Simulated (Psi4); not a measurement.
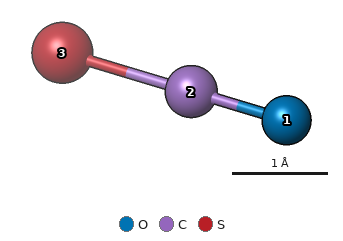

The structure (ball-and-stick view, seen at an oblique angle; atoms are numbered from 1 in the order of the input). Bond lengths as drawn: C–O 1.15 Å and C–S 1.56 Å.

## Energy and gradient calculation, with input and output: COS (charge +1)

The run: energy and gradient calculation of COS, charge +1, multiplicity 2. Method and program: revPBE/def2-TZVP, UKS (Psi4 1.11).

The geometry is that of the parent species in another charge or spin state. The geometry comes from this level: PBE0-D4/def2-TZVP.

## Input (job.in)
```
memory 2200 MB

molecule {
  1 2
  O      0.921990     0.684410     0.582150
  C      0.096740     0.071800     0.061080
  S     -1.018720    -0.756210    -0.643230
  units angstrom
  symmetry c1
}

set {
  basis def2-TZVP
  reference uks
  puream true
  e_convergence 1e-09
  d_convergence 1e-08
  scf_type pk
  dft_radial_points 99
  dft_spherical_points 590
  maxiter 100
}

gradient("revpbe")
```

Machine: 1 thread of AMD EPYC (Zen 3), 24 GiB of memory available, shared host.

Command:
```bash
psi4 job.in job.out -n 1
```

## Output
```
Psi4 1.11 release

gradient() will perform analytic gradient computation.

   => Loading Basis Set <=

    Name: DEF2-TZVP
    Role: ORBITAL
    Keyword: BASIS

         ---------------------------------------------------------
                                   SCF
                              UKS Reference
                        1 Threads,   2098 MiB Core
         ---------------------------------------------------------

  ==> Geometry <==

    Molecular point group: c1
    Full point group: C_inf_v

    Geometry (in Angstrom), charge = 1, multiplicity = 2:

       Center              X                  Y                   Z               Mass
    ------------   -----------------  -----------------  -----------------  -----------------
         O           -0.000013849669     0.000004121931     1.675378928447    15.994914619570
         C           -0.000013849669     0.000004121931     0.523058435051    12.000000000000
         S            0.000012126843    -0.000003609185    -1.034472992261    31.972071174400

  Running in c1 symmetry.

  Rotational constants: A = ************  B =      0.20460  C =      0.20460 [cm^-1]
  Rotational constants: A = ************  B =   6133.72182  C =   6133.72182 [MHz]
  Nuclear repulsion =   79.654995893813847

  Charge       = 1
  Multiplicity = 2
  Electrons    = 29
  Nalpha       = 15
  Nbeta        = 14

  ==> Algorithm <==

  SCF Algorithm Type is PK.
  DIIS enabled.
  MOM disabled.
  Fractional occupation disabled.
  Guess Type is SAD.
  Energy threshold   = 1.00e-09
  Density threshold  = 1.00e-08
  Integral threshold = 1.00e-12

  ==> Primary Basis <==

  Basis Set: DEF2-TZVP
    Blend: DEF2-TZVP
    Number of shells: 35
    Number of basis functions: 99
    Number of Cartesian functions: 114
    Spherical Harmonics?: true
    Max angular momentum: 3

  ==> DFT Potential <==

   => LibXC <=

    Version 7.1.2

   => Composite Functional: REVPBE <=

    revPBE GGA Exchange-Correlation Functional

    Deriv               =              1
    GGA                 =           TRUE
    Meta                =          FALSE

    Exchange Hybrid     =          FALSE
    MP2 Hybrid          =          FALSE

   => Exchange Functionals <=

    1.0000   XC_GGA_X_PBE_R

   => Correlation Functionals <=

    1.0000     XC_GGA_C_PBE

   => LibXC Density Thresholds  <==

    XC_GGA_C_PBE:  1.00E-12
    XC_GGA_X_PBE_R:  1.00E-15

   => Molecular Quadrature <=

    Radial Scheme          =       TREUTLER
    Pruning Scheme         =           NONE
    Nuclear Scheme         =       TREUTLER

    Blocking Scheme        =         OCTREE
    BS radius alpha        =              1
    Pruning alpha          =              1
    Radial Points          =             99
    Spherical Points       =            590
    Total Points           =         165482
    Total Blocks           =           1295
    Max Points             =            255
    Max Functions          =             97
    Weights Tolerance      =       1.00E-15

  ==> Integral Setup <==

  Using in-core PK algorithm.
   Calculation information:
      Number of atoms:                   3
      Number of AO shells:              35
      Number of primitives:             67
      Number of atomic orbitals:       114
      Number of basis functions:        99

      Integral cutoff                 1.00e-12
      Number of threads:                 1

  Performing in-core PK
  Using 24507450 doubles for integral storage.
  We computed 182851 shell quartets total.
  Whereas there are 198765 unique shell quartets.

  ==> DiskJK: Disk-Based J/K Matrices <==

    J tasked:                  Yes
    K tasked:                   No
    wK tasked:                  No
    Memory [MiB]:             1173
    Schwarz Cutoff:          1E-12

  Cached 100.0% of DFT collocation blocks in 0.391 [GiB].

  Minimum eigenvalue in the overlap matrix is 7.4308669350E-04.
  Reciprocal condition number of the overlap matrix is 1.4179840027E-04.
    Using symmetric orthogonalization.

  ==> Pre-Iterations <==

  SCF Guess: Superposition of Atomic Densities via on-the-fly atomic UHF (no occupation information).

   -------------------------
    Irrep   Nso     Nmo
   -------------------------
     A         99      99
   -------------------------
    Total      99      99
   -------------------------

  ==> Iterations <==

                        Total Energy        Delta E     RMS |[F,P]|

   @UKS iter SAD:  -511.24935694273313   -5.11249e+02   0.00000e+00
   @UKS iter   1:  -510.92557978245691    3.23777e-01   6.47464e-03 ADIIS/DIIS
   @UKS iter   2:  -509.07596650270659    1.84961e+00   1.85903e-02 ADIIS/DIIS
   @UKS iter   3:  -511.06258530754837   -1.98662e+00   2.77634e-03 ADIIS/DIIS
   @UKS iter   4:  -511.04724139747782    1.53439e-02   3.51341e-03 ADIIS/DIIS
   @UKS iter   5:  -511.09531168380204   -4.80703e-02   5.78054e-04 ADIIS/DIIS
   @UKS iter   6:  -511.09704559000119   -1.73391e-03   7.91612e-05 DIIS
   @UKS iter   7:  -511.09708671124315   -4.11212e-05   2.21161e-05 DIIS
   @UKS iter   8:  -511.09709086607313   -4.15483e-06   9.08777e-06 DIIS
   @UKS iter   9:  -511.09709154061943   -6.74546e-07   4.04537e-06 DIIS
   @UKS iter  10:  -511.09709164124149   -1.00622e-07   8.73909e-07 DIIS
   @UKS iter  11:  -511.09709164693322   -5.69173e-09   1.37050e-07 DIIS
   @UKS iter  12:  -511.09709164704481   -1.11584e-10   4.08532e-08 DIIS
   @UKS iter  13:  -511.09709164705504   -1.02318e-11   8.79460e-09 DIIS
  Energy and wave function converged.

  ==> Post-Iterations <==

   Electrons on quadrature grid:
      Nalpha   =   14.9999999970 ; deviation = -3.032e-09
      Nbeta    =   13.9999999978 ; deviation = -2.206e-09
      Ntotal   =   28.9999999948 ; deviation = -5.239e-09

   @Spin Contamination Metric:   7.173571022E-03
   @S^2 Expected:                7.500000000E-01
   @S^2 Observed:                7.571735710E-01
   @S   Expected:                5.000000000E-01
   @S   Observed:                5.000000000E-01

    Orbital Energies [Eh]
    ---------------------

    Alpha Occupied:

       1A    -88.449662     2A    -19.159729     3A    -10.334960
       4A     -8.059303     5A     -6.079955     6A     -6.072736
       7A     -6.064012     8A     -1.351885     9A     -1.083034
      10A     -0.783044    11A     -0.731907    12A     -0.728089
      13A     -0.714442    14A     -0.607118    15A     -0.571378

    Alpha Virtual:

      16A     -0.366429    17A     -0.348085    18A     -0.272238
      19A     -0.179785    20A     -0.075622    21A     -0.043019
      22A     -0.035560    23A     -0.033955    24A     -0.032427
      25A      0.007142    26A      0.026006    27A      0.028655
      28A      0.111447    29A      0.131236    30A      0.139969
      31A      0.241911    32A      0.292061    33A      0.300669
      34A      0.347732    35A      0.347861    36A      0.420653
      37A      0.547358    38A      0.565299    39A      0.745202
      40A      0.762059    41A      0.843665    42A      1.045633
      43A      1.046346    44A      1.050069    45A      1.057045
      46A      1.077428    47A      1.084693    48A      1.103452
      49A      1.104178    50A      1.109140    51A      1.170181
      52A      1.226024    53A      1.226025    54A      1.388975
      55A      1.395483    56A      1.397917    57A      1.419888
      58A      1.454046    59A      1.604314    60A      1.622331
      61A      1.890907    62A      1.911172    63A      1.924603
      64A      1.990786    65A      2.255794    66A      2.257867
      67A      2.257868    68A      2.500804    69A      2.513279
      70A      2.519766    71A      2.519813    72A      2.596652
      73A      2.596810    74A      2.652019    75A      2.790699
      76A      2.807470    77A      2.985612    78A      3.415395
      79A      3.428135    80A      3.565666    81A      4.279557
      82A      4.679012    83A      4.679013    84A      5.077192
      85A      5.077211    86A      5.808300    87A      5.808440
      88A      5.928367    89A      5.943757    90A      6.062760
      91A      6.298893    92A      6.314587    93A      6.657815
      94A      8.337008    95A      8.363855    96A      8.854601
      97A     20.034536    98A     22.124300    99A     43.081424

    Beta Occupied:

       1A    -88.445497     2A    -19.153837     3A    -10.336422
       4A     -8.055569     5A     -6.070296     6A     -6.068381
       7A     -6.061465     8A     -1.341651     9A     -1.060360
      10A     -0.771535    11A     -0.716377    12A     -0.711433
      13A     -0.710132    14A     -0.560348

    Beta Virtual:

      15A     -0.546392    16A     -0.346314    17A     -0.343605
      18A     -0.258266    19A     -0.171875    20A     -0.070494
      21A     -0.033556    22A     -0.031228    23A      0.001601
      24A      0.008018    25A      0.030052    26A      0.032531
      27A      0.035691    28A      0.134545    29A      0.139606
      30A      0.143176    31A      0.248987    32A      0.302296
      33A      0.302940    34A      0.350673    35A      0.351613
      36A      0.434681    37A      0.556877    38A      0.571508
      39A      0.763690    40A      0.764729    41A      0.849714
      42A      1.049850    43A      1.054247    44A      1.075195
      45A      1.078219    46A      1.082058    47A      1.113294
      48A      1.119347    49A      1.124155    50A      1.126461
      51A      1.178405    52A      1.277957    53A      1.279727
      54A      1.421943    55A      1.424970    56A      1.427383
      57A      1.439125    58A      1.465529    59A      1.624794
      60A      1.627561    61A      1.914503    62A      1.919766
      63A      1.932056    64A      1.995466    65A      2.252716
      66A      2.252753    67A      2.266519    68A      2.513209
      69A      2.513291    70A      2.514391    71A      2.515047
      72A      2.601431    73A      2.602476    74A      2.660642
      75A      2.809045    76A      2.811418    77A      2.988518
      78A      3.424740    79A      3.427181    80A      3.568219
      81A      4.286316    82A      4.700176    83A      4.700236
      84A      5.090911    85A      5.091500    86A      5.834970
      87A      5.836229    88A      5.945995    89A      5.947449
      90A      6.072079    91A      6.317285    92A      6.320448
      93A      6.665460    94A      8.368380    95A      8.369062
      96A      8.862536    97A     20.043588    98A     22.124412
      99A     43.088725

    Final Occupation by Irrep:
              A
    DOCC [    14 ]
    SOCC [     1 ]
    NA   [    15 ]
    NB   [    14 ]

  @UKS Final Energy:  -511.09709164705504

   => Energetics <=

    Nuclear Repulsion Energy =             79.6549958938138474
    One-Electron Energy =                -852.5815938369448759
    Two-Electron Energy =                 301.0701320033596176
    DFT Exchange-Correlation Energy =     -39.2406257072836553
    Empirical Dispersion Energy =           0.0000000000000000
    VV10 Nonlocal Energy =                  0.0000000000000000
    Total Energy =                       -511.0970916470550378

  UHF NO Occupations:
  HONO-2 :   13  A 1.9987372
  HONO-1 :   14  A 1.9981746
  HONO-0 :   15  A 1.0000000
  LUNO+0 :   16  A 0.0018254
  LUNO+1 :   17  A 0.0012628
  LUNO+2 :   18  A 0.0003135
  LUNO+3 :   19  A 0.0001086

Computation Completed

Properties will be evaluated at   0.000000,   0.000000,   0.000000 [a0]

Properties computed using the SCF density matrix

 Multipole Moments:

 ------------------------------------------------------------------------------------
     Multipole            Electronic (a.u.)      Nuclear  (a.u.)        Total (a.u.)
 ------------------------------------------------------------------------------------

 L = 1.  Multiply by 2.5417464519 to convert [e a0] to [Debye]
 Dipole X            :          0.0000022            0.0000003            0.0000024
 Dipole Y            :         -0.0000017           -0.0000001           -0.0000018
 Dipole Z            :         -0.6213413           -0.0192484           -0.6405897
 Magnitude           :                                                    0.6405897

 ------------------------------------------------------------------------------------

	total time  =         14 seconds =       0.23 minutes

         ------------------------------------------------------------
                                   SCF GRAD
         ------------------------------------------------------------

  ==> Geometry <==

    Molecular point group: c1
    Full point group: C_inf_v

    Geometry (in Angstrom), charge = 1, multiplicity = 2:

       Center              X                  Y                   Z               Mass
    ------------   -----------------  -----------------  -----------------  -----------------
         O           -0.000013849669     0.000004121931     1.675378928447    15.994914619570
         C           -0.000013849669     0.000004121931     0.523058435051    12.000000000000
         S            0.000012126843    -0.000003609185    -1.034472992261    31.972071174400

  Nuclear repulsion =   79.654995893813847

  ==> Basis Set <==

  Basis Set: DEF2-TZVP
    Blend: DEF2-TZVP
    Number of shells: 35
    Number of basis functions: 99
    Number of Cartesian functions: 114
    Spherical Harmonics?: true
    Max angular momentum: 3

  ==> DirectJKGrad: Integral-Direct SCF Gradients <==

    Gradient:                    1
    J tasked:                  Yes
    K tasked:                   No
    wK tasked:                  No
    Integrals threads:           1
    Schwarz Cutoff:          1E-12

  ==> DFT Potential <==

   => LibXC <=

    Version 7.1.2

   => Composite Functional: REVPBE <=

    revPBE GGA Exchange-Correlation Functional

    Deriv               =              1
    GGA                 =           TRUE
    Meta                =          FALSE

    Exchange Hybrid     =          FALSE
    MP2 Hybrid          =          FALSE

   => Exchange Functionals <=

    1.0000   XC_GGA_X_PBE_R

   => Correlation Functionals <=

    1.0000     XC_GGA_C_PBE

   => LibXC Density Thresholds  <==

    XC_GGA_C_PBE:  1.00E-12
    XC_GGA_X_PBE_R:  1.00E-15

   => Molecular Quadrature <=

    Radial Scheme          =       TREUTLER
    Pruning Scheme         =           NONE
    Nuclear Scheme         =       TREUTLER

    Blocking Scheme        =         OCTREE
    BS radius alpha        =              1
    Pruning alpha          =              1
    Radial Points          =             99
    Spherical Points       =            590
    Total Points           =         165482
    Total Blocks           =           1295
    Max Points             =            255
    Max Functions          =             97
    Weights Tolerance      =       1.00E-15

  -Total Gradient:
     Atom            X                  Y                   Z
    ------   -----------------  -----------------  -----------------
       1        0.000000845504    -0.000000384013    -0.005533089524
       2       -0.000000583509     0.000000403969    -0.047720235854
       3       -0.000000262969    -0.000000019735     0.053254447244

	total time  =          6 seconds =       0.10 minutes

    Psi4 run time: 0:00:20.54
```

## Summary

- outcome: converged
- total energy: −511.097092 hartree
- basis functions: 99
- largest force: 2.738 eV/Å
- ⟨S²⟩: 0.757
- wall time: 22 s
- peak memory: 0.8 GiB
